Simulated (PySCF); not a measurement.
## Electronic structure of C$_{6}$H$_{9}$ClOSi (SMILES CC#CCC(=O)[SiH2]CCl) in real space

Input

```
{"job": {"kind": "nmr", "xc": "PBE0", "basis": "pcSseg-1"}, "charge": 0, "multiplicity": 1}
C      3.038432     1.085163     1.069567
C      2.261977     0.041621     0.438114
C      1.617541    -0.818261    -0.094262
C      0.839080    -1.865834    -0.718011
C     -0.637220    -1.750997    -0.394931
O     -1.346734    -2.727737    -0.328761
Si    -1.348794     0.017221    -0.099228
C     -3.227341    -0.156552    -0.379151
Cl    -4.011298     1.421971    -0.090095
H      3.315010     0.787999     2.080510
H      3.945274     1.275877     0.496667
H      2.451693     2.001872     1.118235
H      1.209683    -2.854792    -0.432919
H      0.919043    -1.777258    -1.807852
H     -0.774427     0.956664    -1.061388
H     -1.087432     0.418222     1.281534
H     -3.688040    -0.865250     0.305822
H     -3.485208    -0.448371    -1.395507
```

Command:

```sh
OMP_NUM_THREADS=1 python probes_run.py task.json out
```

Geometry: GFN2-xTB.

Method: PySCF, PBE0/pcSseg-1, SCF density, gas phase, non-relativistic.

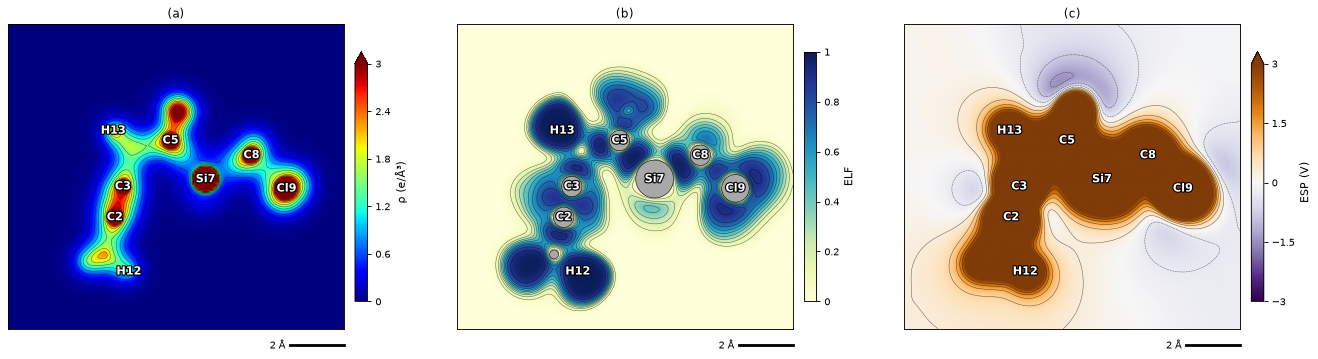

Figure 1. (a) electron density; (b) ELF; (c) electrostatic potential on the plane of atoms Si7, C8 and Cl9. Grey discs cover the atomic cores in the ELF map.

Q: What does the map show?

A:
- Atoms in the plane: C, Si, Cl and H.
- C–C (1.20 Å): ρ at the midpoint is about 2.7 e/Å³; the ELF peaks at about 0.80 between the atoms (a short, multiple covalent bond).
- C–Cl (1.79 Å): ρ is about 1.3 e/Å³ halfway; the ELF peaks at about 0.90 between the atoms: a shared electron pair.
- C–Si (1.91 Å): ρ at the midpoint is about 0.93 e/Å³; the ELF peaks at about 1 between the atoms: a covalent bond.
- The ELF also peaks beside Cl9 and O6, away from the bonds: lone-pair regions.
- In this plane, outside the dense part of the molecule, the potential is most negative (−1.5 V) near O6, which lies off the plane.

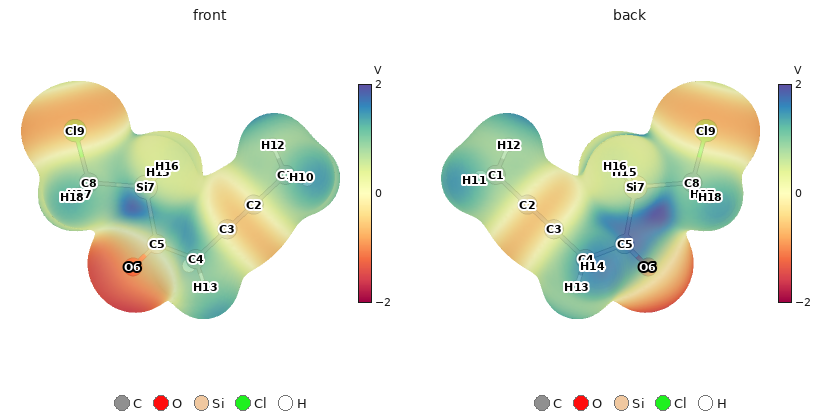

Figure 2. The electrostatic potential painted on the density surface at 0.004 e/bohr³, seen from the front and from behind; the colour scale runs from red (negative) to blue (positive).

Q: Where is the surface potential most negative and most positive?

A: The most negative region (about −1.5 V, or −35 kcal/mol for a unit charge) lies over O6, the most positive (about +1.9 V, or +44 kcal/mol for a unit charge) over Si7. Cl9 shows a σ-hole: about +0.4 V, or +9 kcal/mol for a unit charge at the tip opposite its bond, against about −0.6 V, or −14 kcal/mol for a unit charge on its flanks. O6 is a likely acceptor of a hydrogen bond.

Q: How polar is the molecule by this calculation?

A: Its dipole moment is 3.16 D.

Timing: the PBE0/pcSseg-1 NMR shielding run behind this (18 atoms in its input) took 83 s (wall time) on one thread of Arm Neoverse N1, with a peak memory of 0.95 GiB. The host was shared, so the time is rough.
